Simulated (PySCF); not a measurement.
C4H7N3Si: NMR shielding calculation

C4H7N3Si, SMILES C=Cn1ncc([SiH3])n1, computed with GIAO PBE0/6-311G** NMR shielding, non-relativistic, IEF-PCM methanol (PySCF 2.14.0).

The geometry comes from this level: GFN2-xTB. It belongs to a series of runs on one base structure; here: solvent methanol; PBE0/6-311G**. Figures and captions count atoms from 1; the log counts them from 0 in places.

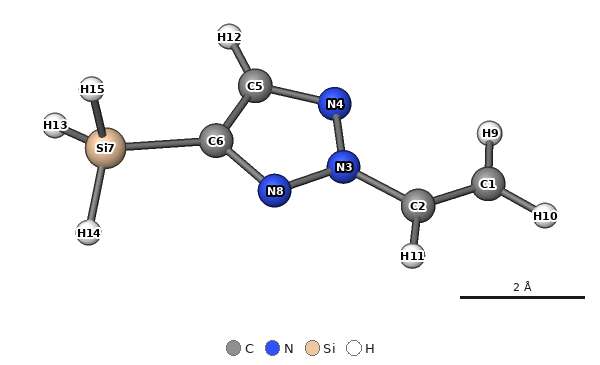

Fig. 1: The input geometry (ball-and-stick view, seen at a tilt; atoms are numbered from 1 in the order of the input). Bond lengths as drawn: C–C 1.32 to 1.41 Å, C–H 1.07 to 1.08 Å, C–N 1.32 to 1.38 Å, C–Si 1.87 Å, H–Si 1.46 to 1.47 Å and N–N 1.32 Å.

Summary

| quantity | value |
| --- | --- |
| outcome | converged |
| total energy | −609.916796 hartree |
| HOMO | −7.03 eV |
| LUMO | −1.19 eV |
| dipole moment | 0.21 D |
| isotropic shielding, C | 42.8 to 81.7 ppm |
| isotropic shielding, N | −99.4 to −23.4 ppm |
| isotropic shielding, Si | 434.9 ppm |
| isotropic shielding, H | 23.8 to 27.3 ppm |
| hardware | 1 CPU thread, shared host |
| wall time | 75 s |
| peak memory | 0.97 GiB |

Remarks

Settings noted for this run: solvent methanol; PBE0/6-311G**.

Input
```
{"job": {"kind": "nmr", "xc": "PBE0", "basis": "6-311G**", "solvent": "methanol", "pop": true}, "charge": 0, "multiplicity": 1}
C     -3.247451    -0.207843    -0.280677
C     -2.128821     0.433420    -0.580531
N     -0.882888     0.030041    -0.131543
N     -0.683871    -1.023246     0.640227
C      0.618500    -1.054278     0.826238
C      1.207622     0.026125     0.134314
Si     2.997468     0.555831    -0.006025
N      0.216790     0.681384    -0.454804
H     -3.228732    -1.087383     0.338435
H     -4.198055     0.132318    -0.646831
H     -2.076162     1.319212    -1.195602
H      1.084200    -1.812004     1.421053
H      3.806361    -0.667006    -0.002928
H      3.177622     1.306015    -1.245004
H      3.333001     1.375402     1.161765
```

The first line tells a small driver script what to run in PySCF; the rest is the geometry in Å.

Launch command:
```bash
OMP_NUM_THREADS=1 python <driver script> task.json out
```

Output
```
coarse grid: 13496 points
cycle   1  E = -609.8635700047  dE =  1.451e+00  |g| = 5.391e-01  |ddm| = 3.364e+00
cycle   2  E = -609.7700552940  dE =  9.351e-02  |g| = 8.753e-01  |ddm| = 8.743e-01
cycle   3  E = -609.9237485193  dE = -1.537e-01  |g| = 9.317e-02  |ddm| = 5.490e-01
cycle   4  E = -609.9252277394  dE = -1.479e-03  |g| = 4.781e-02  |ddm| = 9.952e-02
cycle   5  E = -609.9257559742  dE = -5.282e-04  |g| = 1.359e-02  |ddm| = 3.900e-02
cycle   6  E = -609.9257930655  dE = -3.709e-05  |g| = 3.351e-03  |ddm| = 1.047e-02
cycle   7  E = -609.9257955826  dE = -2.517e-06  |g| = 7.469e-04  |ddm| = 2.734e-03
final grid: 127344 points
cycle   8  E = -609.9167889199  dE = -3.313e-05  |g| = 5.433e-03  |ddm| = 2.542e-02
cycle   9  E = -609.9167892191  dE = -2.991e-07  |g| = 5.252e-03  |ddm| = 8.778e-03
cycle  10  E = -609.9167955983  dE = -6.379e-06  |g| = 1.371e-03  |ddm| = 4.629e-03
cycle  11  E = -609.9167960238  dE = -4.255e-07  |g| = 2.409e-04  |ddm| = 1.045e-03
cycle  12  E = -609.9167960356  dE = -1.182e-08  |g| = 5.584e-05  |ddm| = 1.597e-04
cycle  13  E = -609.9167960361  dE = -5.098e-10  |g| = 2.879e-05  |ddm| = 4.861e-05
```

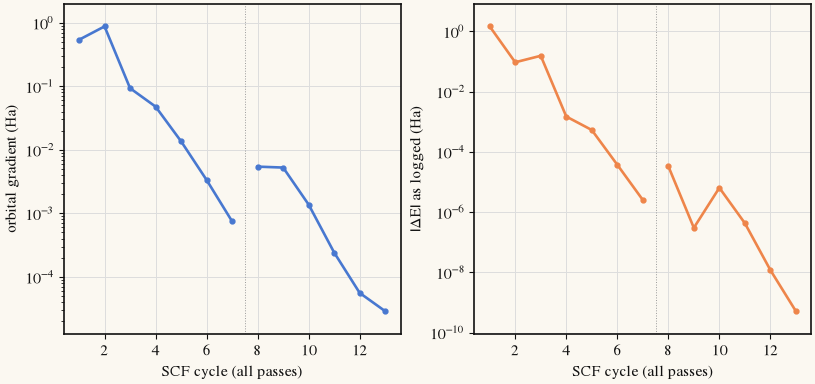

Fig. 2: Convergence of the self-consistent field: orbital gradient and size of the energy change against the SCF cycle. The dotted line marks the change from a coarse to the final integration grid. The first 7 cycles use a coarse grid, the final grid takes over at cycle 8, and the field converges after 13 cycles in all.

```
converged SCF energy = -609.9167960361

GIAO shielding tensors (ppm)
atom      isotropic    diamagn.    paramagn.     s11        s22        s33       span
  0 C       81.737     255.586    -173.849    -19.684     87.275    177.619    197.304
  1 C       52.338     249.972    -197.633    -54.912     86.596    125.331    180.244
  2 N      -23.404     330.044    -353.448   -119.674    -24.198     73.661    193.334
  3 N      -68.385     326.146    -394.531   -289.251   -116.741    200.836    490.087
  4 C       42.787     254.917    -212.130    -44.376     44.375    128.361    172.737
  5 C       49.245     257.452    -208.207    -24.813     29.971    142.577    167.390
  6 Si     434.889     879.009    -444.121    412.736    431.663    460.267     47.531
  7 N      -99.434     325.427    -424.861   -334.193   -123.980    159.872    494.066
  8 H       25.533      32.145      -6.612     22.784     24.182     29.633      6.848
  9 H       26.509      28.332      -1.823     25.181     25.279     29.066      3.885
 10 H       24.239      30.434      -6.195     20.849     23.467     28.402      7.554
 11 H       23.814      31.474      -7.660     21.195     23.166     27.082      5.887
 12 H       27.250      28.665      -1.414     23.695     26.077     31.979      8.283
 13 H       27.288      28.911      -1.622     23.537     26.232     32.095      8.558
 14 H       27.289      28.631      -1.342     24.423     25.132     32.313      7.890
```

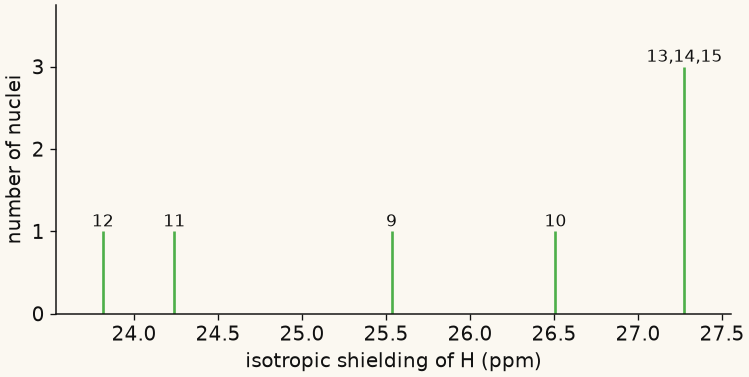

Fig. 3: Isotropic shieldings of the hydrogen nuclei in this fixed geometry, labelled by atom number; shielding grows to the right, so chemical shift grows to the left. The least shielded is H12 (23.8 ppm), the most shielded H15 (27.3 ppm).

Hardware used: one thread of Intel Xeon at 2.5 GHz. The machine was shared with other jobs.
